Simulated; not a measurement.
# Mg$_{5}$NiSe$_{6}$: phonon calculation

- system: Mg$_{5}$NiSe$_{6}$ (12 atoms in the cell)
- method: DFT PBE, scalar-relativistic, plane waves, PAW

The structure was made by a generator, so it may or may not be a known phase.

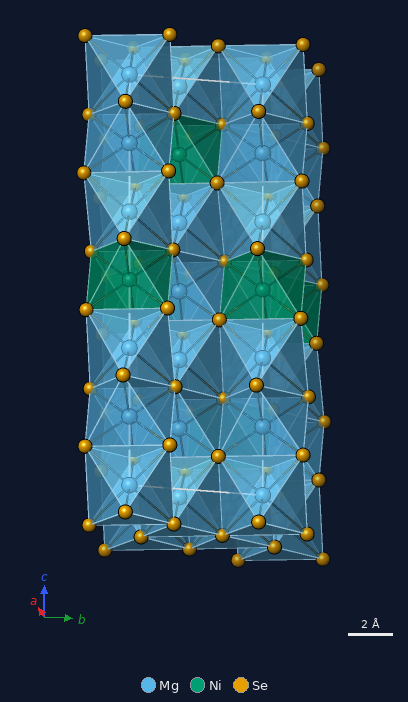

**Figure 1.** The structure (polyhedral view of the cell 3 times as large as that of the calculation, set on its symmetry axes, seen at an oblique angle; polyhedra are completed across the faces of the cell). An atom can appear more than once, as a periodic image.

## Input file
```yaml
crystal:
  lattice:
    - [3.3247999276, 1.9195741332, 6.3423788005]
    - [-3.3247999276, 1.9195741332, 6.3423788005]
    - [0.0, -3.8391482663, 6.3423788006]
  atoms:
    - { symbol: Mg, position: [0.3339901298, 0.3339901298, 0.3339901298] }
    - { symbol: Mg, position: [0.6660098702, 0.6660098702, 0.6660098702] }
    - { symbol: Mg, position: [0.0, 0.0, 0.0] }
    - { symbol: Mg, position: [0.833040697, 0.833040697, 0.833040697] }
    - { symbol: Mg, position: [0.166959303, 0.166959303, 0.166959303] }
    - { symbol: Ni, position: [0.5, 0.5, 0.5], spin: 1.4 }
    - { symbol: Se, position: [0.4178583882, 0.0954818826, 0.7441594657] }
    - { symbol: Se, position: [0.7441594657, 0.4178583882, 0.0954818826] }
    - { symbol: Se, position: [0.0954818826, 0.7441594657, 0.4178583882] }
    - { symbol: Se, position: [0.2558405343, 0.5821416118, 0.9045181174] }
    - { symbol: Se, position: [0.5821416118, 0.9045181174, 0.2558405343] }
    - { symbol: Se, position: [0.9045181174, 0.2558405343, 0.5821416118] }
basis:
  ecutwfc: 420
kpoints:
  mp_grid: { grid: [6, 6, 6] }
hamiltonian:
  xc: pbe
scf:
  occupations: { method: gaussian, width: 0.02 }
output:
  eigenvalues: true
  populations: true
magnetization:
  spin_polarized: true
phonons:
  method: dfpt
  dielectric: true
  rigid_motions: translations
```

Command:
```bash
dft run input.yaml --threads 4 --pin off --max-ram 8192MiB --backend cpu --events-out ev --progress --plain --runs-dir out
```

## The program's output
```
Engine: dft, x86_64-unknown-linux-gnu
Pseudopotentials: kind: paw
Pseudopotential: Mg, paw, valence charge 10, recommended cutoff 420 eV (normal), Mg.paw
Pseudopotential: Ni, paw, valence charge 18, recommended cutoff 420 eV (normal), Ni.paw
Pseudopotential: Se, paw, valence charge 16, recommended cutoff 420 eV (normal), Se.paw
Functional definition: PBE
  parameter kappa = 0.804
  parameter beta = 0.06672455060314922
  exchange = pbe_x(kappa = kappa, mu = beta*pi^2/3)
  correlation = pbe_c(beta = beta)
Error: memory limit exceeded: the `dfpt response` phase of `zone-centre response` needs 9.29 GiB against the run's memory maximum of 8.00 GiB; largest carriers: field vectors 3.90 GiB, scf state 1.59 GiB, retained responses 1.33 GiB, fixed right-hand sides 1.30 GiB, unmodelled-tail allowance 0.36 GiB; wavefunction blocks cannot be spilled: a `phonons` calculation is not among those that spill (`scf`, `evaluate`, and `md` and `relax` at a fixed cell)
with nothing else changed it takes a maximum of at least 9.30 GiB, with nothing to spare, and 10.23 GiB leaves up to a tenth: --max-ram 10.23GiB where that set the maximum, else more of the term that did, and with no share typed, where 10.23 GiB is over 0.88 of the host's memory or its container's limit, a share of 0.88 or more that holds the maximum too (--max-ram-frac F), where one does; The budget is ten elevenths of this run's memory maximum, which was set by `override`, `--max-ram`. Only more of that lifts it, as far as the next of its terms, where there is one: `probe`, the memory found free on the host or within its container's limit (plus what this process already holds); `hard-limit-fraction`, `--max-ram-frac`'s share of the host's memory or its container's limit, at most the whole. Or run on fewer --threads (every phase holds memory for each worker), or reduce the deck (k-points, bands, cutoff, basis.xc_grid; a resume cannot: its deck is fixed); --dry-run prints the memory plan (there is none under scf.eigensolver.kind: dense, nor of a phonons: deck that is refused for the q-mesh of its integrals; under relax.cell it leaves out what runs after the relaxation; the manual's page Python interface lists what else it leaves out, under The engine at run.memory_plan())
```

## Outcome

```tsv
quantity	value
outcome	refused by the program
space group (tolerance 0.01 Å)	R-3 (148)
hardware	4 threads of Intel Xeon @ 2.70GHz, 189 GiB of memory available, shared host
```

The program refused the input: “memory limit exceeded: the `dfpt response` phase of `zone-centre response` needs 9.29 GiB against the run's memory maximum of 8.00 GiB; largest carriers: field vectors 3.90 GiB, scf state 1.59 GiB, retained responses 1.33 GiB, fixed right-hand sides 1.30 GiB, unmodelled-tail allowance 0.36 GiB …”

The PBE phonon run behind this lasted 13 s of wall time on 4 threads of Intel Xeon at 2.7 GHz. The machine was shared, so the time is rough. The program was a development build.
